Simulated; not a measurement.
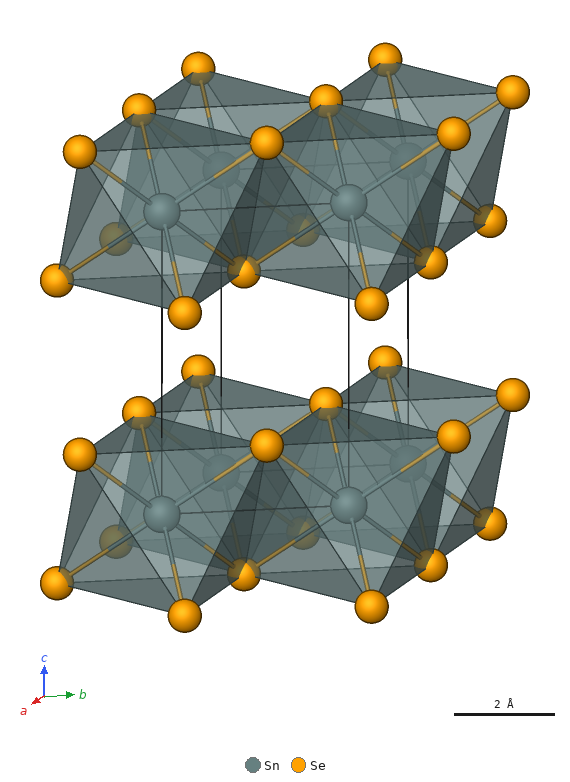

Fig. 1: The structure as given in the input (polyhedral view of the cell of the calculation, seen slightly off an axis; polyhedra are completed across the faces of the cell). An atom can appear more than once, as a periodic image.

## SnSe$_{2}$: Wannier-function calculation

SnSe$_{2}$ (P-3m1, 3 atoms in the cell), computed with DFT, PBE, plane waves, PAW, no spin polarisation.

The structure was built on a prototype by a generator. The geometry comes from this level: r2scan-rvv10.

**Input**
```yaml
crystal:
  lattice:
    - [3.8251493292, 0.0, 0.0]
    - [-1.9125746646, 3.3126764923, 0.0]
    - [0.0, 0.0, 6.2270790415]
  atoms:
    - { symbol: Sn, position: [0.0, 0.0, 0.0] }
    - { symbol: Se, position: [0.3333333333, 0.6666666667, 0.2530782243] }
    - { symbol: Se, position: [0.6666666667, 0.3333333333, 0.7469217757] }
kpoints:
  mp_grid: { grid: [6, 6, 4] }
  band_path:
    path:
      - [[0.0, 0.0, 0.0], [0.5, 3.717135298318e-17, 2.754446755194e-33], [0.3333333333333, 0.3333333333333, 5.638006298855e-33], [0.0, 0.0, 0.0], [2.976776226741e-53, -1.409169565311e-50, 0.5], [0.5, 3.717135298318e-17, 0.5], [0.3333333333333, 0.3333333333333, 0.5], [2.976776226741e-53, -1.409169565311e-50, 0.5]]
      - [[0.5, 3.717135298318e-17, 0.5], [0.5, 3.717135298318e-17, 2.754446755194e-33]]
      - [[0.3333333333333, 0.3333333333333, 0.5], [0.3333333333333, 0.3333333333333, 5.638006298855e-33]]
    npoints: 10
hamiltonian:
  xc: pbe
scf:
  occupations: { method: fixed }
  n_extra_bands: 6
output:
  forces: false
  stress: false
  eigenvalues: true
  wannier:
    kmesh: [6, 6, 4]
    projections: [{ species: Se, l: p, shell: 4 }]
    minimise: true
    write_hr: true
    conv_tol: 1.0e-08
    max_iter: 1000
    disentanglement: { window: [-1.83, 15.17], frozen_window: [4.02, 8.62] }
```

**File wannier.win**
```
! dft wannier90 interface
! projections by site (counted from 0) and shell: 1 4P, 2 4P
! states of the run's bands (counted from 1): 1-29
num_bands = 29
num_wann  = 6
num_iter  = 2000
conv_tol = 1e-8
conv_window = 5
dis_win_min = -1.83
dis_win_max = 15.17
dis_froz_min = 4.02
dis_froz_max = 8.62
dis_num_iter = 10000
guiding_centres = true
write_hr = true

begin unit_cell_cart
Ang
       3.8251493291675502                      0.0                      0.0
      -1.9125746645837751       3.3126764923281025                      0.0
                      0.0                      0.0             6.2270790415
end unit_cell_cart

begin atoms_frac
Sn                       0.0                      0.0                      0.0
Se        0.3333333333333333       0.6666666666666666             0.2530782243
Se        0.6666666666666666       0.3333333333333333             0.7469217757
end atoms_frac

mp_grid = 6 6 4
```

Run on 4 threads of Arm Neoverse V1, 24 GiB of memory available, shared host.

Launched with:
```bash
dft run input.yaml --threads 4 --pin off --max-ram 3686MiB --backend cpu --events-out ev --progress --plain --runs-dir out
```

**The program's output**
```
scf.n_extra_bands = 6 over 23 filled bands (N_el = 46.0): the run solves 29 bands
Engine: dft, aarch64-unknown-linux-gnu
Pseudopotentials: kind: paw
Pseudopotential: Sn, paw, valence charge 14, recommended cutoff 420 eV (normal), Sn.paw
Pseudopotential: Se, paw, valence charge 16, recommended cutoff 420 eV (normal), Se.paw
Functional definition: PBE
  parameter kappa = 0.804
  parameter beta = 0.06672455060314922
  exchange = pbe_x(kappa = kappa, mu = beta*pi^2/3)
  correlation = pbe_c(beta = beta)
Crystal: 3 atoms, lattice volume = 78.906 Å³
Basis set: ecut = 420 eV, 1545 PW (Γ)
Bands: 29, of which v1, the nominal top of the filled ones, is band 23 counted from 1 (22 counted from 0)
Symmetry: 12 space group operations
Space group: P-3m1 (ITA 164), of the structure as read, at distance tolerance 4.3e-5 Å
k-points: 24 of 144
Non-local potential: Sn, projectors of the file, l = 0: 2, l = 1: 2, l = 2: 2, l = 3: 2
Non-local potential: Se, projectors of the file, l = 0: 2, l = 1: 2, l = 2: 3, l = 3: 1
PAW form: soft (Blöchl's): semilocal exchange-correlation on the pseudo side does not see the compensation charge
PAW one-centre angular grid: Sn, 590 points (default); XC on 64 Gauss nodes
PAW one-centre angular grid: Se, 590 points (default); XC on 64 Gauss nodes
Initial density: superposition of atomic densities (neutral atoms: chi_scale 0, normalization atom), corrected by the library's trained network
Initial wavefunctions: pseudopotential atomic-orbital guess
Functional: x = pbe(κ = 0.804, μ = 0.2195149727645171), c = pbe(β = 0.06672455060314922)
SCF iter   1: F=—  HF=-16963.338685 eV  |F-HF|=—  |Δ(HF+E_count)|=         —  Δρ=1.59e-3  dr2=3.24e-3  ethr=1.77e-3  ⟨swp⟩=5.0  Hψ=2525  notcnv=0  defer=90
preconditioner: auto → Resta (q_TF=auto, 2.494 Å⁻¹)  ε∞=2.6  [insulator: Δε(μ)=0.799 eV  Ē_g=16.692 eV  n_scr=22 (ndim 8)  ℏωp=21.3 eV  f_vac=0.078  ε∞_Penn≈2.6]
SCF iter   2: F=—  HF=-16963.337412 eV  |F-HF|=—  |Δ(HF+E_count)|=   1.27e-3  Δρ=6.90e-4  dr2=2.29e-4  ethr=7.05e-6  ⟨swp⟩=3.0  Hψ=1465  notcnv=0  defer=93
SCF iter   3: F=—  HF=-16963.337506 eV  |F-HF|=—  |Δ(HF+E_count)|=   9.42e-5  Δρ=3.61e-4  dr2=5.59e-5  ethr=4.97e-7  ⟨swp⟩=2.0  Hψ=1264  notcnv=0  defer=93
SCF iter   4: F=—  HF=-16963.337557 eV  |F-HF|=—  |Δ(HF+E_count)|=   5.07e-5  Δρ=9.05e-5  dr2=4.09e-6  ethr=1.21e-7  ⟨swp⟩=2.0  Hψ=854  notcnv=0  defer=44
SCF iter   5: F=—  HF=-16963.337561 eV  |F-HF|=—  |Δ(HF+E_count)|=   4.46e-6  Δρ=1.71e-5  dr2=2.54e-7  ethr=8.90e-9  ⟨swp⟩=3.0  Hψ=1197  notcnv=0  defer=52
SCF iter   6: F=-16963.337562 eV  HF=-16963.337562 eV  |F-HF|=3.45e-8  |Δ(HF+E_count)|=   3.48e-7  Δρ=5.39e-6  dr2=2.89e-8  ethr=2.17e-10  ⟨swp⟩=8.8  Hψ=3273  notcnv=0
SCF 1 converged in 6 iterations: F = -16963.337562 eV  dr2 = 2.89e-8
  greatest PAW one-centre occupation: 1.000 electrons in one spin orbital (limit 2), on the Se atom at site 2 (counted from 0), in its partial waves of l = 2
```

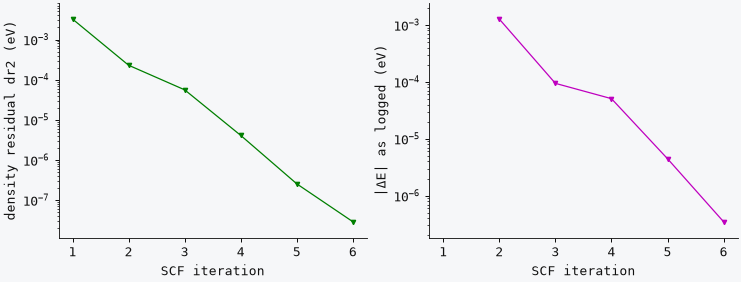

Fig. 2: Convergence of the self-consistent field: density residual dr2 and size of the energy change against the SCF iteration. The residual falls at every step.

```
NSCF: frozen V_eff on 93 k-points
NSCF: frozen V_eff on 27 k-points
the Wannier pass solved 27 of the 144 points of its mesh, and has the states at the others by symmetry: states obtained by the crystal's operations at points that were solved too leave a residual of 2.38e-13 eV (read by the count's bands and the next), within 1.11e-5 eV
NSCF: frozen V_eff on 27 k-points
the Wannier pass solved 27 of the 144 points of its mesh, and has the states at the others by symmetry: states obtained by the crystal's operations at points that were solved too leave a residual of 2.81e-13 eV (read by the count's bands and the next), within 1.11e-5 eV
SCF converged after 6 iterations
Free energy (F): -16963.337562 eV
Harris-Foulkes:  -16963.337562 eV  (|F-HF|=3.45e-8)
Internal energy: -16963.337562 eV  (E = F + TS)
E sigma→0 (E₀):  -16963.337562 eV
Fermi energy:    7.749317 eV
--- Per-component energies (eV) ---
  E_band       = -870.168184
  E_kinetic    = 424.986282
  E_local      = -6107.273874  (includes V_loc(G=0)·N_el)
  E_nonlocal   = -1222.412702
  E_hartree    = 3125.387802
  E_xc         = -589.819848
  E_vxc        = -291.312904  (∫ρ·V_xc dr)
  E_paw        = -7963.778453  (= ΣΔE_a)
  E_vpaw       = 75.074639  (= ΣTr[D̂ρ^β])
  E_aug_tail   = -0.001229  (compensation charges beyond the density's cutoff)
  E_ewald      = -4630.425540
  E_smearing   = -0.000000  (= −TS)
  E_closure    = 0.000000  (closes the sum)
  Σ components = -16963.337562   (vs F -16963.337562, Δ=0.00e0)
--- Band table (eV; the first three rows and the last of 24) ---
  k-point 0: bands = ["-38.9771", "-38.9771", "-38.9770", "-38.9770", "-38.9526", "-38.9526", "-38.9521", "-38.9521", "-38.9428", "-38.9426", "-13.4271", "-13.4271", "-13.3920", "-13.3798", "-13.3798", "-5.9710", "-4.3492", "1.6706", "7.2345", "7.2345", "7.5028", "7.5028", "7.6764", "8.8080", "10.8713", "12.4533", "12.4533", "15.8475", "16.8032"]
  k-point 1: bands = ["-38.9771", "-38.9771", "-38.9771", "-38.9771", "-38.9525", "-38.9525", "-38.9521", "-38.9521", "-38.9428", "-38.9426", "-13.4271", "-13.4271", "-13.3919", "-13.3798", "-13.3798", "-5.8902", "-4.5113", "2.0524", "6.5518", "7.1760", "7.1760", "7.5907", "7.5907", "9.6881", "10.8558", "12.3207", "12.3207", "15.9892", "16.4885"]
  k-point 2: bands = ["-38.9771", "-38.9771", "-38.9771", "-38.9771", "-38.9524", "-38.9524", "-38.9523", "-38.9523", "-38.9427", "-38.9427", "-13.4271", "-13.4271", "-13.3919", "-13.3798", "-13.3798", "-5.7903", "-4.6877", "2.5297", "5.7074", "7.1359", "7.1359", "7.6612", "7.6612", "10.2443", "10.7829", "12.1949", "12.1949", "15.7343", "16.2571"]
  k-point 23: bands = ["-38.9768", "-38.9767", "-38.9767", "-38.9767", "-38.9525", "-38.9524", "-38.9524", "-38.9524", "-38.9424", "-38.9424", "-13.4428", "-13.4428", "-13.3794", "-13.3794", "-13.3614", "-3.9638", "-3.9638", "0.5876", "3.7445", "3.7445", "4.2019", "7.3966", "7.3966", "10.1239", "12.3289", "12.3289", "13.8430", "16.1001", "16.9481"]
Wannier search: line search 1 of at most 1000: gauge-dependent spread (as the search counts it) 0.7058453 Å², largest recent change 5.2e-2 Å² and fall left 1.9e-4 Å² against conv_tol 1.0e-8 Å², 0 stops escaped
WARN: [file] by an estimate from the overlaps, the levels of the selected subspace lie 0.096 eV from the frozen bands on average, midway between mesh points. Up to 0.02 eV counts as a good interpolation. More projections, another frozen window or a finer output.wannier.kmesh can bring them closer
WARN: [file] 60 periodic images of 60 elements of H(R) lie 4.88e-4 to 1.95e-3 Å beyond their element's nearest image, near the 9.77e-4 Å window within which an element is shared among its images; whether they share it moves the interpolated H(k) by 7.6e-2 eV (Frobenius norm, root mean square over the Brillouin zone); at the model's own mesh points H(k) does not change
```

**File wannier.spreads.toml**
```
omega_i_ang2 = 16.770808005670773
omega_d_ang2 = 0.044184505884697536
omega_od_ang2 = 0.6607064004755633
omega_total_ang2 = 17.475698912031035
least_projectability = 0.3408669283947076
b_vectors_match_mmn = true
n_iter = 30
converged = true
rejected_fitted_steps = 0
dis_converged = true
dis_n_iter = 87
dis_n_moved = 0
dis_level_miss = 0.09578040506723859

[[wannier]]
r = [0.007415999520438539, 2.2096750116267376, 1.5300268384990037]
spread = 2.6805110702266814

[[wannier]]
r = [1.9199974893779308, 1.1028505199169953, 4.6970543810968906]
spread = 2.680515752310157

[[wannier]]
r = [-0.07080478395088116, 2.279319265826406, 1.3538300432348638]
spread = 3.027814875964679

[[wannier]]
r = [1.8425317199013271, 1.0327764275866993, 4.873253952589295]
spread = 3.027853989976073

[[wannier]]
r = [1.9716292995072937, 1.1774784389581603, 4.873513289011208]
spread = 3.0294785917489016

[[wannier]]
r = [0.05981562311159406, 2.1360056588661522, 1.353558736242662]
spread = 3.029524631804623

[[curvature_check]]
after_line_search = 10
omega_tilde_before_ang2 = 0.7051170912621897
krylov_steps = 39
lowest_ritz_value_ang2 = -0.0020864692823644743
residual_ang2 = 3.656613023707969e-18
settled = true
first_negative_step = 5
curvature_along_ang2 = -0.0020857987016282696
angle_rad = 0.20571310959227404
omega_tilde_after_ang2 = 0.7050476082811998
outcome = "escaped"

[[curvature_check]]
after_line_search = 30
omega_tilde_before_ang2 = 0.7048909063602609
krylov_steps = 27
lowest_ritz_value_ang2 = 0.00015068037152360007
residual_ang2 = 1.6841312426092454e-12
settled = true
outcome = "no-negative-curvature"
```

**Summary**

| quantity | value |
| --- | --- |
| outcome | converged |
| space group (tolerance 0.01 Å) | P-3m1 (164) |
| electrons treated | 46 |
| free energy | −16963.3376 eV |
| total spread of the Wannier functions | 17.476 Å² |
| Fermi energy | 7.749 eV |
| gap on the k-point mesh | 0.79 eV |
| wall time | 8 s (CPU time 27 s) |
| peak memory | 0.42 GiB |

**Notes**

Settings chosen away from the usual ones: windows.
